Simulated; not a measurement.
# Na on W(110): change of the work function

Wanted: Δφ(θ) for Na/W(110), starting from the hollow site.

Method: plane-wave DFT, PBE, built-in PAW.

### Step 1. Starting point

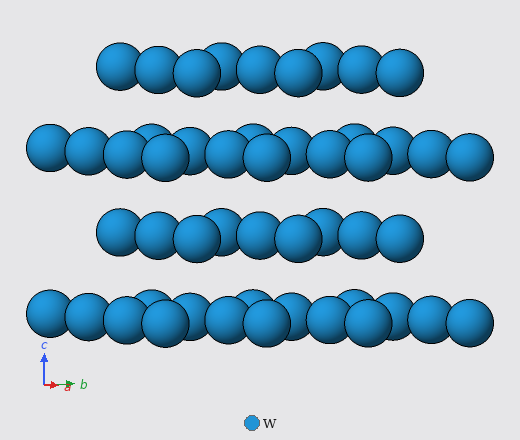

Start, viewed from the side, with the c axis up; tungsten blue. 3×3×1 cells are drawn. Some periodic images of atoms are drawn too.

The cell holds 4 atoms: 4 W. Cell: a = 2.737 Å, b = 2.737 Å, c = 24.703 Å, α = 90.0°, β = 90.0°, γ = 70.5°. Vacuum lies along c.

### Step 2. The clean slab

The bare slab comes first, as the zero from which every change is counted. The two lowest layers are held at bulk places and the upper ones relax. The dipole correction removes the false field that a one-sided slab makes across the periodic vacuum, so each face gets a flat vacuum level of its own.

The input, input.yaml:

```yaml
crystal:
  lattice:
    - [2.2344574285, -1.58, 0.0]
    - [2.2344574285, 1.58, 0.0]
    - [0.0, 0.0, 24.7033722856]
  atoms:
    - { symbol: W, position: [0.0, 0.0, 0.3643227287] }
    - { symbol: W, position: [0.5, 0.5, 0.4547742429] }
    - { symbol: W, position: [0.0, 0.0, 0.5452257571] }
    - { symbol: W, position: [0.5, 0.5, 0.6356772713] }
kpoints:
  mp_grid: { grid: [12, 12, 1] }
hamiltonian:
  xc: pbe
scf:
  occupations: { method: fermi_dirac, width: 0.1 }
  convergence: { dr2_threshold: 1.0e-08 }
efield:
  axis: 3
  dipole_correction: true
  ramp_position: 0.97
  ramp_width: 0.06
relax:
  f_tol: 0.02
  max_steps: 60
  constraints: [{ sites: [0, 1] }]
output:
  write_potential: true
  write_density: true
  volumetric_format: npy
```

Started as:

```
$ dft run input.yaml --threads 4 --pin off --max-ram 16384MiB --backend cpu --events-out ev --progress --plain --runs-dir out
```

Numbers of over 12 decimals in the logs are rounded to 6 here.

Output:

```text
Engine: dft, aarch64-unknown-linux-gnu
Pseudopotentials: kind: paw
Pseudopotential: W, paw, valence charge 14, recommended cutoff 420 eV (normal), W.paw
Functional definition: PBE
  parameter kappa = 0.804
  parameter beta = 0.066725
  exchange = pbe_x(kappa = kappa, mu = beta*pi^2/3)
  correlation = pbe_c(beta = beta)
Crystal: 4 atoms, lattice volume = 174.428 Å³
Basis set: ecut = 420 eV, 3461 PW (Γ), exchange–correlation on 40×40×360 points (8 copies of the dense FFT grid, shifted against one another)
Bands: 34, of which v1, the nominal top of the filled ones, is band 28 counted from 1 (27 counted from 0)
Symmetry: 4 space group operations
k-points: 43 of 144
Non-local potential: W, projectors of the file, l = 0: 3, l = 1: 2, l = 2: 2, l = 3: 1
PAW form: soft (Blöchl's): semilocal exchange-correlation on the pseudo side does not see the compensation charge
PAW one-centre angular grid: W, 590 points (default); XC on 64 Gauss nodes
Initial density: superposition of atomic densities (neutral atoms: chi_scale 0, normalization atom), corrected by the library's trained network
Initial wavefunctions: pseudopotential atomic-orbital guess
Functional: x = pbe(κ = 0.804, μ = 0.219515), c = pbe(β = 0.066725)
SCF iter   1: F=—  HF=-41536.547941 eV  |F-HF|=—  |Δ(HF+E_count)|=         —  Δρ=9.69e-3  dr2=1.99e0  ethr=1.77e-3  p=0.000 e·Å  D=4.83e-14 V/Å  ΔV_dip=-0.00 eV  dr2_dipole=2.75e-7  V_vac-E_F(+/−)=5.06/5.06 eV  ⟨swp⟩=7.9  Hψ=15776  notcnv=0  defer=16
efield: sawtooth ramp at fractional position 0.9700 (set: `efield.ramp_position`, or a place that a band, a saddle search or an elastic batch's reference lends), width 0.0600; the density the first Hamiltonian is built on has a dipole p = 0.000 e·Å; the dipole correction subtracts the counter field D = 4.83e-14 V/Å, which shifts the + side's vacuum level by -0.00 eV against the − side's; the planar-averaged density in the ramp window peaks in size at 1.1e-5 e/Å³
automatic band count: the SCF goes on with 40 bands, as 34 were too few: the levels above may hold too much charge
preconditioner: auto → LDOS  [metal: Δε(μ)=0.044 eV  Ē_g=6.098 eV  σ=0.100 eV  W_gap=0.11  n_scr=16 (ndim 8)  ℏωp=13.8 eV  f_vac=0.562  D(μ)=3.18/eV (n_scr^D=14)  β→1.0]
SCF iter   2: F=—  HF=-41536.463453 eV  |F-HF|=—  |Δ(HF+E_count)|=   8.45e-2  Δρ=3.80e-3  dr2=1.53e-1  ethr=1.77e-3  p=-0.000 e·Å  D=-1.41e-5 V/Å  ΔV_dip=0.00 eV  dr2_dipole=9.41e-8  V_vac-E_F(+/−)=4.91/4.91 eV  ⟨swp⟩=2.0  Hψ=2409  notcnv=0  defer=46
SCF iter   3: F=—  HF=-41536.454051 eV  |F-HF|=—  |Δ(HF+E_count)|=   9.40e-3  Δρ=7.33e-4  dr2=4.77e-3  ethr=2.73e-4  p=-0.000 e·Å  D=-5.84e-6 V/Å  ΔV_dip=0.00 eV  dr2_dipole=2.39e-8  V_vac-E_F(+/−)=4.90/4.90 eV  ⟨swp⟩=1.9  Hψ=2195  notcnv=0  defer=48
SCF iter   4: F=—  HF=-41536.453642 eV  |F-HF|=—  |Δ(HF+E_count)|=   4.09e-4  Δρ=2.26e-4  dr2=2.83e-4  ethr=8.51e-6  p=-0.000 e·Å  D=-2.80e-6 V/Å  ΔV_dip=0.00 eV  dr2_dipole=3.72e-9  V_vac-E_F(+/−)=4.90/4.90 eV  ⟨swp⟩=2.2  Hψ=2210  notcnv=0  defer=48
SCF iter   5: F=—  HF=-41536.453616 eV  |F-HF|=—  |Δ(HF+E_count)|=   2.57e-5  Δρ=8.21e-5  dr2=9.88e-6  ethr=5.05e-7  p=-0.000 e·Å  D=-1.58e-6 V/Å  ΔV_dip=0.00 eV  dr2_dipole=4.44e-10  V_vac-E_F(+/−)=4.90/4.90 eV  ⟨swp⟩=2.8  Hψ=2489  notcnv=0  defer=48
SCF iter   6: F=—  HF=-41536.453677 eV  |F-HF|=—  |Δ(HF+E_count)|=   6.09e-5  Δρ=1.85e-5  dr2=1.78e-6  ethr=1.76e-8  p=-0.000 e·Å  D=-3.96e-7 V/Å  ΔV_dip=0.00 eV  dr2_dipole=1.10e-14  V_vac-E_F(+/−)=4.90/4.90 eV  ⟨swp⟩=3.0  Hψ=2816  notcnv=0  defer=46
SCF iter   7: F=—  HF=-41536.453677 eV  |F-HF|=—  |Δ(HF+E_count)|=   1.78e-7  Δρ=5.89e-6  dr2=9.96e-8  ethr=3.18e-9  p=-0.000 e·Å  D=-1.01e-7 V/Å  ΔV_dip=0.00 eV  dr2_dipole=1.15e-12  V_vac-E_F(+/−)=4.90/4.90 eV  ⟨swp⟩=2.1  Hψ=2209  notcnv=0  defer=46
SCF iter   8: F=—  HF=-41536.453677 eV  |F-HF|=—  |Δ(HF+E_count)|=   1.72e-7  Δρ=2.09e-6  dr2=1.13e-8  ethr=1.79e-11  p=-0.000 e·Å  D=-5.65e-8 V/Å  ΔV_dip=0.00 eV  dr2_dipole=6.97e-14  V_vac-E_F(+/−)=4.90/4.90 eV  ⟨swp⟩=12.3  Hψ=12536  notcnv=0
SCF iter   9: F=-41536.453677 eV  HF=-41536.453677 eV  |F-HF|=2.90e-9  |Δ(HF+E_count)|=   2.45e-9  Δρ=6.34e-7  dr2=1.02e-9  ethr=1.79e-11  p=-0.000 e·Å  D=-1.55e-8 V/Å  ΔV_dip=0.00 eV  dr2_dipole=4.30e-15  V_vac-E_F(+/−)=4.90/4.90 eV  ⟨swp⟩=10.8  Hψ=10717  notcnv=0
SCF 1 converged in 9 iterations: F = -41536.453677 eV  dr2 = 1.02e-9
  greatest PAW one-centre occupation: 1.000 electrons in one spin orbital (limit 2), on the W atom at site 0 (counted from 0), in its partial waves of l = 0
relax step   1: F+E_penalty+E_count = -41536.45367728 eV  Δ(F+E_penalty+E_count) = +0.000e0 eV  max|allowed force component| = 6.535e-1 eV/Å  Δτ_max = 0.0000 Å  (9 SCF iters, accepted)
Bands: 40, of which v1, the nominal top of the filled ones, is band 28 counted from 1 (27 counted from 0)
Initial density: handed on by an earlier stage of this run
Initial wavefunctions: those handed on with the density
iter 1 solved again at ethr=9.58e-4 eV; its pass at ethr=3.10e-3 eV (dr2=5.36e-1 eV) is discarded
SCF iter   1: F=—  HF=-41536.451060 eV  |F-HF|=—  |Δ(HF+E_count)|=         —  Δρ=7.55e-3  dr2=5.51e-1  ethr=9.58e-4  p=-0.000 e·Å  D=-4.98e-7 V/Å  ΔV_dip=0.00 eV  dr2_dipole=8.25e-2  V_vac-E_F(+/−)=4.92/4.92 eV  ⟨swp⟩=1.6  Hψ=6453  notcnv=0  defer=49
efield: sawtooth ramp at fractional position 0.9700 (set: `efield.ramp_position`, or a place that a band, a saddle search or an elastic batch's reference lends), width 0.0600; the density the first Hamiltonian is built on has a dipole p = -0.000 e·Å; the dipole correction subtracts the counter field D = -4.98e-7 V/Å, which shifts the + side's vacuum level by +0.00 eV against the − side's; the planar-averaged density in the ramp window peaks in size at 4.2e-6 e/Å³
preconditioner: auto → LDOS  [metal: Δε(μ)=0.008 eV  Ē_g=6.108 eV  σ=0.100 eV  W_gap=0.02  n_scr=16 (ndim 8)  ℏωp=13.8 eV  f_vac=0.561  D(μ)=3.03/eV (n_scr^D=12)  β→1.0]
SCF iter   2: F=—  HF=-41536.439067 eV  |F-HF|=—  |Δ(HF+E_count)|=   1.20e-2  Δρ=5.12e-3  dr2=1.98e-1  ethr=9.58e-4  p=0.007 e·Å  D=7.37e-3 V/Å  ΔV_dip=-0.18 eV  dr2_dipole=2.51e-3  V_vac-E_F(+/−)=4.72/4.90 eV  ⟨swp⟩=2.7  Hψ=2768  notcnv=0  defer=49
SCF iter   3: F=—  HF=-41536.411540 eV  |F-HF|=—  |Δ(HF+E_count)|=   2.75e-2  Δρ=1.14e-3  dr2=8.39e-3  ethr=3.53e-4  p=0.005 e·Å  D=5.11e-3 V/Å  ΔV_dip=-0.13 eV  dr2_dipole=6.86e-5  V_vac-E_F(+/−)=4.79/4.91 eV  ⟨swp⟩=2.4  Hψ=2949  notcnv=0  defer=49
[...]
SCF iter   4: F=—  HF=-41536.466247 eV  |F-HF|=—  |Δ(HF+E_count)|=   1.02e-3  Δρ=1.79e-4  dr2=1.18e-4  ethr=9.14e-6  p=0.004 e·Å  D=3.68e-3 V/Å  ΔV_dip=-0.09 eV  dr2_dipole=5.74e-7  V_vac-E_F(+/−)=4.81/4.90 eV  ⟨swp⟩=2.5  Hψ=2483  notcnv=0  defer=49
SCF iter   5: F=—  HF=-41536.466260 eV  |F-HF|=—  |Δ(HF+E_count)|=   1.35e-5  Δρ=5.43e-5  dr2=8.97e-6  ethr=2.11e-7  p=0.003 e·Å  D=3.19e-3 V/Å  ΔV_dip=-0.08 eV  dr2_dipole=8.65e-7  V_vac-E_F(+/−)=4.82/4.90 eV  ⟨swp⟩=2.2  Hψ=2723  notcnv=0  defer=49
SCF iter   6: F=—  HF=-41536.466316 eV  |F-HF|=—  |Δ(HF+E_count)|=   5.58e-5  Δρ=1.68e-5  dr2=2.41e-6  ethr=1.60e-8  p=0.003 e·Å  D=2.93e-3 V/Å  ΔV_dip=-0.07 eV  dr2_dipole=2.53e-8  V_vac-E_F(+/−)=4.83/4.90 eV  ⟨swp⟩=2.8  Hψ=3011  notcnv=0  defer=49
SCF iter   7: F=—  HF=-41536.466316 eV  |F-HF|=—  |Δ(HF+E_count)|=   9.87e-8  Δρ=6.68e-6  dr2=1.22e-7  ethr=4.30e-9  p=0.003 e·Å  D=2.81e-3 V/Å  ΔV_dip=-0.07 eV  dr2_dipole=1.60e-9  V_vac-E_F(+/−)=4.83/4.90 eV  ⟨swp⟩=2.0  Hψ=2145  notcnv=0  defer=49
SCF iter   8: F=—  HF=-41536.466316 eV  |F-HF|=—  |Δ(HF+E_count)|=   1.35e-7  Δρ=2.67e-6  dr2=2.96e-8  ethr=2.18e-10  p=0.003 e·Å  D=2.77e-3 V/Å  ΔV_dip=-0.07 eV  dr2_dipole=8.00e-10  V_vac-E_F(+/−)=4.83/4.90 eV  ⟨swp⟩=3.0  Hψ=3071  notcnv=0  defer=49
SCF iter   9: F=-41536.466316 eV  HF=-41536.466316 eV  |F-HF|=3.74e-9  |Δ(HF+E_count)|=   1.98e-8  Δρ=7.34e-7  dr2=1.32e-9  ethr=1.79e-11  p=0.003 e·Å  D=2.76e-3 V/Å  ΔV_dip=-0.07 eV  dr2_dipole=5.96e-13  V_vac-E_F(+/−)=4.83/4.90 eV  ⟨swp⟩=11.1  Hψ=11214  notcnv=0
SCF 3 converged in 9 iterations: F = -41536.466316 eV  dr2 = 1.32e-9
relax step   3: F+E_penalty+E_count = -41536.46631625 eV  Δ(F+E_penalty+E_count) = -1.264e-2 eV  max|allowed force component| = 9.000e-2 eV/Å  Δτ_max = 0.0345 Å  (9 SCF iters, accepted)
SCF iter   1: F=—  HF=-41536.467006 eV  |F-HF|=—  |Δ(HF+E_count)|=         —  Δρ=7.95e-4  dr2=4.51e-3  ethr=1.73e-4  p=0.003 e·Å  D=2.76e-3 V/Å  ΔV_dip=-0.07 eV  dr2_dipole=5.29e-4  V_vac-E_F(+/−)=4.83/4.90 eV  ⟨swp⟩=2.1  Hψ=2956  notcnv=0  defer=49
efield: sawtooth ramp at fractional position 0.9700 (set: `efield.ramp_position`, or a place that a band, a saddle search or an elastic batch's reference lends), width 0.0600; the density the first Hamiltonian is built on has a dipole p = 0.003 e·Å; the dipole correction subtracts the counter field D = 2.76e-3 V/Å, which shifts the + side's vacuum level by -0.07 eV against the − side's; the planar-averaged density in the ramp window peaks in size at 2.5e-6 e/Å³
preconditioner: auto → LDOS  [metal: Δε(μ)=0.042 eV  Ē_g=6.069 eV  σ=0.100 eV  W_gap=0.10  n_scr=16 (ndim 8)  ℏωp=13.8 eV  f_vac=0.561  D(μ)=3.08/eV (n_scr^D=14)  β→1.0]
SCF iter   2: F=—  HF=-41536.466782 eV  |F-HF|=—  |Δ(HF+E_count)|=   2.25e-4  Δρ=3.58e-4  dr2=1.22e-3  ethr=8.05e-6  p=0.002 e·Å  D=2.05e-3 V/Å  ΔV_dip=-0.05 eV  dr2_dipole=4.65e-5  V_vac-E_F(+/−)=4.85/4.90 eV  ⟨swp⟩=2.0  Hψ=2582  notcnv=0  defer=49
SCF iter   3: F=—  HF=-41536.466693 eV  |F-HF|=—  |Δ(HF+E_count)|=   8.84e-5  Δρ=1.37e-4  dr2=1.44e-4  ethr=2.17e-6  p=0.002 e·Å  D=2.31e-3 V/Å  ΔV_dip=-0.06 eV  dr2_dipole=1.26e-5  V_vac-E_F(+/−)=4.84/4.90 eV  ⟨swp⟩=2.0  Hψ=2277  notcnv=0  defer=49
SCF iter   4: F=—  HF=-41536.466668 eV  |F-HF|=—  |Δ(HF+E_count)|=   2.55e-5  Δρ=3.26e-5  dr2=6.82e-6  ethr=2.57e-7  p=0.002 e·Å  D=2.20e-3 V/Å  ΔV_dip=-0.05 eV  dr2_dipole=8.20e-7  V_vac-E_F(+/−)=4.84/4.90 eV  ⟨swp⟩=3.4  Hψ=3097  notcnv=0  defer=49
SCF iter   5: F=—  HF=-41536.466723 eV  |F-HF|=—  |Δ(HF+E_count)|=   5.51e-5  Δρ=1.10e-5  dr2=2.53e-7  ethr=1.22e-8  p=0.002 e·Å  D=2.19e-3 V/Å  ΔV_dip=-0.05 eV  dr2_dipole=5.43e-9  V_vac-E_F(+/−)=4.84/4.90 eV  ⟨swp⟩=2.5  Hψ=2375  notcnv=0  defer=49
SCF iter   6: F=—  HF=-41536.466723 eV  |F-HF|=—  |Δ(HF+E_count)|=   2.64e-7  Δρ=4.53e-6  dr2=3.51e-8  ethr=4.52e-10  p=0.002 e·Å  D=2.20e-3 V/Å  ΔV_dip=-0.05 eV  dr2_dipole=1.68e-10  V_vac-E_F(+/−)=4.84/4.90 eV  ⟨swp⟩=2.8  Hψ=3016  notcnv=0  defer=49
SCF iter   7: F=-41536.466723 eV  HF=-41536.466723 eV  |F-HF|=5.69e-9  |Δ(HF+E_count)|=   7.88e-8  Δρ=1.73e-6  dr2=9.35e-9  ethr=1.79e-11  p=0.002 e·Å  D=2.20e-3 V/Å  ΔV_dip=-0.05 eV  dr2_dipole=1.03e-12  V_vac-E_F(+/−)=4.84/4.90 eV  ⟨swp⟩=11.5  Hψ=11409  notcnv=0
SCF 4 converged in 7 iterations: F = -41536.466723 eV  dr2 = 9.35e-9
relax step   4: F+E_penalty+E_count = -41536.46672319 eV  Δ(F+E_penalty+E_count) = -4.069e-4 eV  max|allowed force component| = 1.129e-2 eV/Å  Δτ_max = 0.0139 Å  (7 SCF iters, accepted)
NSCF: frozen V_eff on 43 k-points
the band table was solved once a step of the walk had ended and its energy, with any forces and stress, was formed, with the checks that follow a solve (9071 applications of the Hamiltonian). They found nothing against the state; the energy, forces and stress were not computed again (output.eigenvalues in the input reference)
WARN: The output density's exchange-correlation potential varies sharply where the density is thin. Do not read a vacuum level from v_tot or v_xc, or from such a field of the output density. On a cell that repeats whose density bears no net charge and no dipole along the vacuum's axis use v_es (v_loc + v_h of the components); under efield.dipole_correction with no amplitude use v_es + v_field, which holds any externa [...]
SCF converged after 7 iterations
Free energy (F): -41536.466723 eV
Harris-Foulkes:  -41536.466723 eV  (|F-HF|=5.69e-9)
Internal energy: -41536.366955 eV  (E = F + TS)
E sigma→0 (E₀):  -41536.416839 eV
Entropy (-TS):   -0.099768 eV (-24.942 meV/atom)
Fermi energy:    5.203880 eV
Dipole field:    D = 0.002197 V/Å  (p = 0.002118 e·Å, saw-weighted, corrected)
Work function:   Φ+ = 4.8447 eV   Φ− = 4.8989 eV
Levels:          The Fermi level and band energies are counted from a zero that moves with the ramp; work functions are not
--- Per-component energies (eV) ---
  E_band       = -1291.057248
  E_kinetic    = 1792.505388
  E_local      = -71121.558076  (includes V_loc(G=0)·N_el)
  E_nonlocal   = 4.576205
  E_hartree    = 34741.224890
  E_xc         = -1063.352008
  E_vxc        = -949.335306  (∫ρ·V_xc dr)
  E_paw        = -34249.938995  (= ΣΔE_a)
  E_vpaw       = -499.704010  (= ΣTr[D̂ρ^β])
  E_aug_tail   = -0.000235  (compensation charges beyond the density's cutoff)
  E_efield     = 0.000002  (sawtooth field / dipole correction)
  E_vefield    = -0.001025  (∫n·V_field dr)
  E_ewald      = 28360.175874
  E_smearing   = -0.099768  (= −TS)
  E_closure    = -0.000000  (closes the sum)
  Σ components = -41536.466723   (vs F -41536.466723, Δ=0.00e0)
--- Forces (eV/Å), atoms counted from 1 ---
  atom   1  W      0.00000000     0.00000000     0.36117714
  atom   2  W      0.00000000    -0.00000000    -0.34159757
  atom   3  W      0.00000000    -0.00000000    -0.00830034
  atom   4  W      0.00000000    -0.00000000    -0.01129449
  max |Σ_I F_I| component: 1.53e-5 eV/Å
--- Band table (eV; the first three rows and the last of 43) ---
  k-point 0: bands = [... 24 lower, 3.7540, 3.7892, 3.9762, 4.5401, 4.8127, 5.7605, 6.0199, 6.9297, ... 8 higher]
  k-point 1: bands = [... 24 lower, 3.5720, 3.7614, 4.1231, 4.4811, 4.8136, 5.3411, 6.2452, 6.7515, ... 8 higher]
  k-point 2: bands = [... 24 lower, 3.3977, 3.5331, 3.9616, 4.3822, 4.9156, 5.2947, 6.6226, 6.6532, ... 8 higher]
  k-point 42: bands = [... 24 lower, 3.7933, 5.7375, 5.8442, 6.2645, 6.3571, 6.8712, 7.2505, 8.8378, ... 8 higher]
--- Relaxed structure (4 steps of the walk, 3 accepted, 0 SCFs on fresh bases) ---
  F+E_penalty+E_count = -41536.46672319 eV   max|allowed force component| = 1.129e-2 eV/Å
  atoms:
    - { symbol: W, position: [0.0, 0.0, 0.3643227287] }
    - { symbol: W, position: [0.5, 0.5, 0.4547742429] }
    - { symbol: W, position: [-6.653931166577865e-19, 6.653931166577865e-19, 0.546759] }
    - { symbol: W, position: [0.5, 0.5, 0.635499] }
```

Elapsed: 31 s, on 4 threads of Arm Neoverse V1, shared host; peak memory 0.58 GiB.

Relaxation path:

```csv
step,energy less that of the first step (eV),largest force component (eV/Å)
1,0.0000,0.6535
2,0.0440,1.3654
3,-0.0126,0.0900
4,-0.0130,0.0113
```

Relaxation step 2 was tried and not accepted.

The run keeps the 4 symmetry operations that it works with, so distortions that break them were not tested.

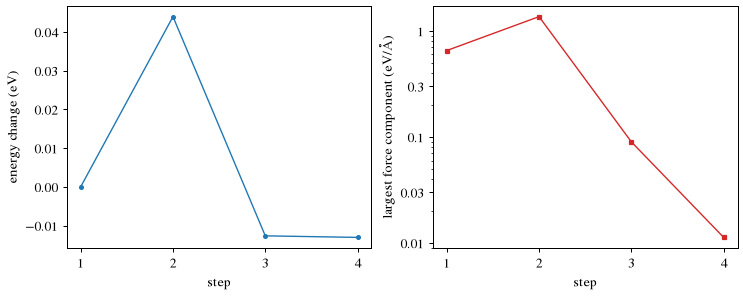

Energy and largest force along the relaxation.

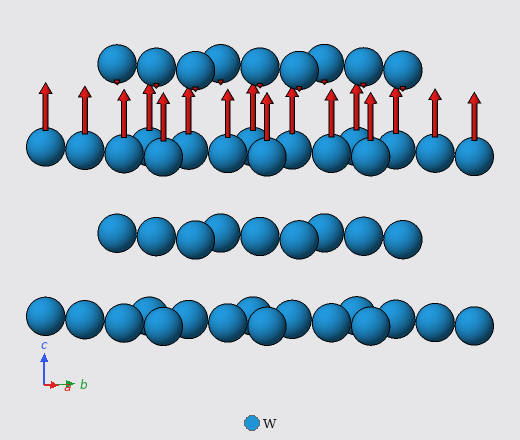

Displacements in the relaxation, exaggerated; the longest in the cell stands for 0.04 Å. 3×3×1 cells are drawn. Some periodic images of atoms are drawn too.

The atoms that moved most (Å):

```csv
atom,dx,dy,dz,length
W3,0.000,0.000,0.038,0.038
```

Final coordinates:

```cif
data_structure
_symmetry_space_group_name_H-M 'P 1'
_symmetry_Int_Tables_number 1
_cell_length_a 2.7366
_cell_length_b 2.7366
_cell_length_c 24.7034
_cell_angle_alpha 90.000
_cell_angle_beta 90.000
_cell_angle_gamma 70.529
_cell_volume 174.43
loop_
_atom_site_label
_atom_site_type_symbol
_atom_site_fract_x
_atom_site_fract_y
_atom_site_fract_z
_atom_site_occupancy
W1 W 0.00000 0.00000 0.36432 1
W2 W 0.50000 0.50000 0.45477 1
W3 W 0.00000 0.00000 0.54676 1
W4 W 0.50000 0.50000 0.63550 1
```

This step gave:

```
energy at zero smearing        : -41536.4168 eV
work function, upper face      : 4.845 eV
work function, lower face      : 4.899 eV
dipole along the normal        : 0.002118 e·Å
step between the vacuum levels : -0.05428 eV
```

Running mean over 2.234 Å of the planar mean; the ramp of the sawtooth is left out. Electron's electrostatic potential energy less the Fermi level against z:

```csv
z (Å),electron's electrostatic potential energy less the Fermi level (eV)
4,4.90
5,4.89
6,4.75
7,3.30
8,-5.75
9,-12.2
10,-12.6
11,-12.7
12,-12.5
13,-12.6
14,-13.0
15,-12.9
16,-11.5
17,-2.27
18,4.06
19,4.78
20,4.84
21,4.84
```

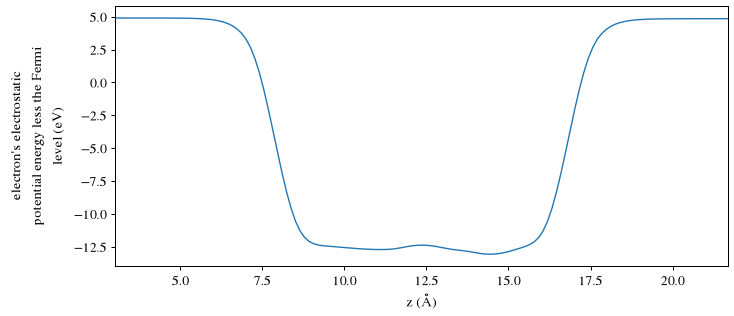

Electron's electrostatic potential energy less the Fermi level against z.

The relaxation took 4 steps and lowered the energy by 0.013 eV; the largest force on the free atoms ends at 0.011 eV/Å.

The work function of the upper face is 4.84 eV.

[end of part 1 of 3]

[Logs are printed without paths, hosts, clocks, repeated set-up lines and the standing remarks that a program may print on its own settings, such as how far it seeks lower states.]

[Hosts, paths, dates, database ids (printed as entryN), source tags and the programs' standing remarks are cut or masked in the printed files.]

[Maps of the electrostatic potential energy from the program leave out the sawtooth potential of an applied field or a dipole correction, so their vacuum need not be flat; planar profiles and work functions include it.]
